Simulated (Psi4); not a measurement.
# Property calculation of PH2O2 (charge −1) (part 1 of 2)

System: PH2O2, charge −1, SMILES O=[PH2][O-].
Method: OMP2/aug-pcseg-0, RHF (Psi4 1.11).

The geometry comes from this level: GFN2-xTB (4 decimals).

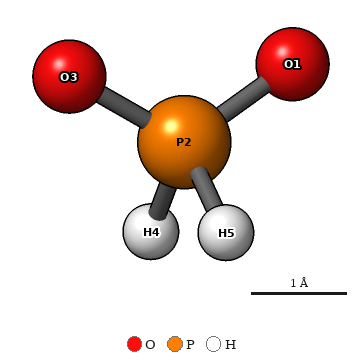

The structure (ball-and-stick view, seen at a tilt; atoms are numbered from 1 in the order of the input). Bond lengths as drawn: H–P 1.41 Å and O–P 1.48 Å.

## Input (h2o2p.py)
```python
import psi4
from rdkit import Chem

psi4.set_memory('1600 MB')
psi4.set_num_threads(1)
psi4.set_output_file('h2o2p.out', False)

rd = Chem.SDMolSupplier('h2o2p.sdf', removeHs=False, sanitize=False)[0]
xyz = rd.GetConformer().GetPositions()
atoms = '\n'.join(f'{a.GetSymbol()} {x:.4f} {y:.4f} {z:.4f}' for a, (x, y, z) in zip(rd.GetAtoms(), xyz))
molecule = psi4.geometry('-1 1\n' + atoms + '')

psi4.set_options({
    'basis': 'aug-pcseg-0',
    'reference': 'rhf',
    'freeze_core': True,
    'mp2_type': 'df',
    'scf_type': 'df',
    'print': 2,
    'r_convergence': 1e-08,
})

e_tot, wfn = psi4.energy('omp2', return_wfn=True)
psi4.oeprop(wfn, 'MULLIKEN_CHARGES', 'ESP_AT_NUCLEI', 'MAYER_INDICES', 'DIPOLE', 'QUADRUPOLE', title='OMP2')
print(f'omp2 energy: {e_tot:.10f} Eh')
```

## File h2o2p.sdf
```

     RDKit          3D

  5  4  0  0  0  0  0  0  0  0999 V2000
   -0.5697    0.4181    1.3449 O   0  0  0  0  0  0  0  0  0  0  0  0
    0.0240   -0.0294    0.0671 P   0  0  0  0  0  5  0  0  0  0  0  0
    1.0871   -1.0561    0.1054 O   0  0  0  0  0  0  0  0  0  0  0  0
   -0.9935   -0.4178   -0.8312 H   0  0  0  0  0  0  0  0  0  0  0  0
    0.4521    1.0853   -0.6862 H   0  0  0  0  0  0  0  0  0  0  0  0
  2  1  2  0
  3  2  1  0
  4  2  1  0
  5  2  1  0
M  CHG  1   3  -1
M  END
$$$$
```

Hardware: 1 thread of Intel Xeon (Sapphire Rapids), 192 GiB of memory available, shared host.

Command:
```bash
python h2o2p.py
```

## What the program printed
```
Psi4 1.11 release

    For method 'OMP2', SCF Algorithm Type (re)set to DISK_DF.

   => Loading Basis Set <=

    Name: AUG-PCSEG-0
    Role: ORBITAL
    Keyword: BASIS

         ---------------------------------------------------------
                                   SCF
                              RHF Reference
                        1 Threads,   1525 MiB Core
         ---------------------------------------------------------

  ==> Geometry <==

    Molecular point group: c1
    Full point group: C1

    Geometry (in Angstrom), charge = -1, multiplicity = 1:

       Center              X                  Y                   Z               Mass
    ------------   -----------------  -----------------  -----------------  -----------------
         O           -0.700103225244     0.578807646193     0.979452667542    15.994914619570
         P           -0.106403225244     0.131307646193    -0.298347332458    30.973761998420
         O            0.956696774756    -0.895392353807    -0.260047332458    15.994914619570
         H           -1.123903225244    -0.257092353807    -1.196647332458     1.007825032230
         H            0.321696774756     1.246007646193    -1.051647332458     1.007825032230

  Running in c1 symmetry.

  Rotational constants: A =      1.14871  B =      0.31321  C =      0.26302 [cm^-1]
  Rotational constants: A =  34437.40773  B =   9389.71227  C =   7885.01124 [MHz]
  Nuclear repulsion =  117.880965554409997

  Charge       = -1
  Multiplicity = 1
  Electrons    = 34
  Nalpha       = 17
  Nbeta        = 17

  ==> Algorithm <==

  SCF Algorithm Type is DISK_DF.
  DIIS enabled.
  MOM disabled.
  Fractional occupation disabled.
  Guess Type is SAD.
  Energy threshold   = 1.00e-08
  Density threshold  = 1.00e-08
  Integral threshold = 1.00e-12

  ==> Primary Basis <==

  -AO BASIS SET INFORMATION:
    Name                   = AUG-PCSEG-0
    Blend                  = AUG-PCSEG-0
    Total number of shells = 29
    Number of primitives   = 47
    Number of AO           = 49
    Number of SO           = 49
    Maximum AM             = 1
    Spherical Harmonics    = TRUE

  -Contraction Scheme:
    Atom   Type   All Primitives // Shells:
   ------ ------ --------------------------
       1     O     7s 4p // 4s 3p
       2     P     10s 7p // 5s 4p
       3     O     7s 4p // 4s 3p
       4     H     4s // 3s
       5     H     4s // 3s

   => Loading Basis Set <=

    Name: (AUG-PCSEG-0 AUX)
    Role: JKFIT
    Keyword: DF_BASIS_SCF

  ==> Integral Setup <==

  ==> DiskDFJK: Density-Fitted J/K Matrices <==

    J tasked:                  Yes
    K tasked:                  Yes
    wK tasked:                  No
    Integrals threads:           1
    Memory [MiB]:             1144
    Algorithm:                Core
    Integral Cache:           SAVE
    Schwarz Cutoff:          1E-12
    Fitting Condition:       1E-10

   => Auxiliary Basis Set <=

  -AO BASIS SET INFORMATION:
    Name                   = (AUG-PCSEG-0 AUX)
    Blend                  = DEF2-UNIVERSAL-JKFIT
    Total number of shells = 100
    Number of primitives   = 125
    Number of AO           = 381
    Number of SO           = 318
    Maximum AM             = 4
    Spherical Harmonics    = TRUE

  -Contraction Scheme:
    Atom   Type   All Primitives // Shells:
   ------ ------ --------------------------
       1     O     14s 10p 6d 2f 1g // 10s 8p 4d 2f 1g
       2     P     16s 12p 10d 4f 1g // 13s 11p 9d 4f 1g
       3     O     14s 10p 6d 2f 1g // 10s 8p 4d 2f 1g
       4     H     4s 2p 2d // 2s 2p 2d
       5     H     4s 2p 2d // 2s 2p 2d

  Minimum eigenvalue in the overlap matrix is 1.6987757749E-03.
  Reciprocal condition number of the overlap matrix is 2.3807482207E-04.
    Using symmetric orthogonalization.

  ==> Pre-Iterations <==

  SCF Guess: Superposition of Atomic Densities via on-the-fly atomic UHF (no occupation information).

   -------------------------
    Irrep   Nso     Nmo
   -------------------------
     A         49      49
   -------------------------
    Total      49      49
   -------------------------

  ==> Iterations <==

                           Total Energy        Delta E     RMS |[F,P]|

   @DF-RHF iter SAD:  -490.41152759386637   -4.90412e+02   0.00000e+00
   @DF-RHF iter   1:  -490.44306576416841   -3.15382e-02   1.57503e-02 DIIS/ADIIS
   @DF-RHF iter   2:  -490.55012999184055   -1.07064e-01   1.26146e-02 DIIS/ADIIS
   @DF-RHF iter   3:  -490.68868280693243   -1.38553e-01   7.33481e-04 DIIS/ADIIS
   @DF-RHF iter   4:  -490.68964452513706   -9.61718e-04   9.31534e-05 DIIS
   @DF-RHF iter   5:  -490.68967607357888   -3.15484e-05   2.96804e-05 DIIS
   @DF-RHF iter   6:  -490.68967992692694   -3.85335e-06   6.30293e-06 DIIS
   @DF-RHF iter   7:  -490.68968011864115   -1.91714e-07   1.36760e-06 DIIS
   @DF-RHF iter   8:  -490.68968012301372   -4.37257e-09   7.34114e-07 DIIS
   @DF-RHF iter   9:  -490.68968012381413   -8.00412e-10   1.57214e-07 DIIS
   @DF-RHF iter  10:  -490.68968012387495   -6.08225e-11   3.93008e-08 DIIS
   @DF-RHF iter  11:  -490.68968012388058   -5.62750e-12   8.11956e-09 DIIS
  Energy and wave function converged.

  ==> Post-Iterations <==

    Orbital Energies [Eh]
    ---------------------

    Doubly Occupied:

       1A    -79.820533     2A    -20.305104     3A    -20.305100
       4A     -7.323503     5A     -5.335969     6A     -5.332733
       7A     -5.331065     8A     -1.154749     9A     -1.076922
      10A     -0.618415    11A     -0.444453    12A     -0.397028
      13A     -0.345117    14A     -0.251370    15A     -0.244958
      16A     -0.231494    17A     -0.212319

    Virtual:

      18A      0.160254    19A      0.196515    20A      0.229162
      21A      0.238196    22A      0.277883    23A      0.304541
      24A      0.426851    25A      0.454953    26A      0.478474
      27A      0.483574    28A      0.494894    29A      0.512845
      30A      0.516538    31A      0.565403    32A      0.585054
      33A      0.602265    34A      0.655106    35A      0.665130
      36A      1.017862    37A      1.081532    38A      1.154482
      39A      1.305305    40A      1.318607    41A      1.371984
      42A      1.972403    43A      2.030604    44A      2.208986
      45A      2.300763    46A      2.308050    47A      2.356461
      48A      2.364994    49A      2.421048

    Final Occupation by Irrep:
              A
    DOCC [    17 ]
    NA   [    17 ]
    NB   [    17 ]

  @DF-RHF Final Energy:  -490.68968012388058

   => Energetics <=

    Nuclear Repulsion Energy =            117.8809655544099968
    One-Electron Energy =                -919.6796236182692610
    Two-Electron Energy =                 311.1089779399787290
    Total Energy =                       -490.6896801238805779

Computation Completed

Properties will be evaluated at   0.000000,   0.000000,   0.000000 [a0]

Properties computed using the SCF density matrix

 Multipole Moments:

 ------------------------------------------------------------------------------------
     Multipole            Electronic (a.u.)      Nuclear  (a.u.)        Total (a.u.)
 ------------------------------------------------------------------------------------

 L = 1.  Multiply by 2.5417464519 to convert [e a0] to [Debye]
 Dipole X            :          0.1803181           -0.6529125           -0.4725944
 Dipole Y            :         -0.2212667            0.8047443            0.5834775
 Dipole Z            :          0.5044518           -1.8297499           -1.3252982
 Magnitude           :                                                    1.5232225

 ------------------------------------------------------------------------------------

	total time  =          2 seconds =       0.03 minutes
  Constructing Basis Sets for DFOCC...

   => Loading Basis Set <=

    Name: (AUG-PCSEG-0 AUX)
    Role: JKFIT
    Keyword: DF_BASIS_SCF

   => Loading Basis Set <=

    Name: (AUG-PCSEG-0 AUX)
    Role: RIFIT
    Keyword: DF_BASIS_CC

  Module DFOCC Options:
  ----------------------------------------------------------------------------
  ACTIVE                        => (empty)
  BASIS_RELATIVISTIC            => (empty)
  BENCH                         => (empty)
  CC_DIIS_MAX_VECS              => (empty)
  CC_DIIS_MIN_VECS              => (empty)
  CC_LAMBDA                     => (empty)
  CC_MAXITER                    => (empty)
  CC_TYPE                       => (empty)
  CHOLESKY                      => FALSE           !
  CHOLESKY_TOLERANCE            => (empty)
  CI_TYPE                       => (empty)
  COMPUT_S2                     => (empty)
  CUBEPROP_BASIS_FUNCTIONS      => (empty)
  CUBEPROP_FILEPATH             => (empty)
  CUBEPROP_ISOCONTOUR_THRESHOLD => (empty)
  CUBEPROP_ORBITALS             => (empty)
  CUBEPROP_TASKS                => (empty)
  CUBIC_BASIS_TOLERANCE         => (empty)
  CUBIC_BLOCK_MAX_POINTS        => (empty)
  CUBIC_GRID_OVERAGE            => (empty)
  CUBIC_GRID_SPACING            => (empty)
  CUTOFF                        => (empty)
  DDX                           => (empty)
  DEBUG                         => (empty)
  DERTYPE                       => (empty)
  DF_BASIS_CC                   => (empty)
  DIE_IF_NOT_CONVERGED          => (empty)
  DKH_ORDER                     => (empty)
  DOCC                          => (empty)
  DO_DIIS                       => (empty)
  DO_LEVEL_SHIFT                => (empty)
  DO_SCS                        => FALSE           !
  DO_SOS                        => FALSE           !
  E3_SCALE                      => (empty)
  EKT_IP                        => (empty)
  EXTERNAL_POTENTIAL_SYMMETRY   => (empty)
  E_CONVERGENCE                 => 1e-06           !
  FREEZE_CORE                   => 1               !
  FREEZE_CORE_POLICY            => (empty)
  FROZEN_DOCC                   => (empty)
  FROZEN_UOCC                   => (empty)
  HESS_TYPE                     => (empty)
  INTEGRAL_CUTOFF               => (empty)
  INTEGRAL_PACKAGE              => (empty)
  LEVEL_SHIFT                   => (empty)
  LINEQ_SOLVER                  => (empty)
  LITERAL_CFOUR                 => (empty)
  LS_THC_BASIS_TOLERANCE        => (empty)
  LS_THC_DF                     => (empty)
  LS_THC_PRUNING_SCHEME         => (empty)
  LS_THC_RADIAL_POINTS          => (empty)
  LS_THC_SPHERICAL_POINTS       => (empty)
  LS_THC_S_EPSILON              => (empty)
  LS_THC_WEIGHTS_TOLERANCE      => (empty)
```

Cost: the Psi4 run behind this (5 atoms in its input) needed 3.9 s (wall time) on one thread of Intel Xeon Platinum 8488C (Sapphire Rapids). The machine was shared with other jobs.
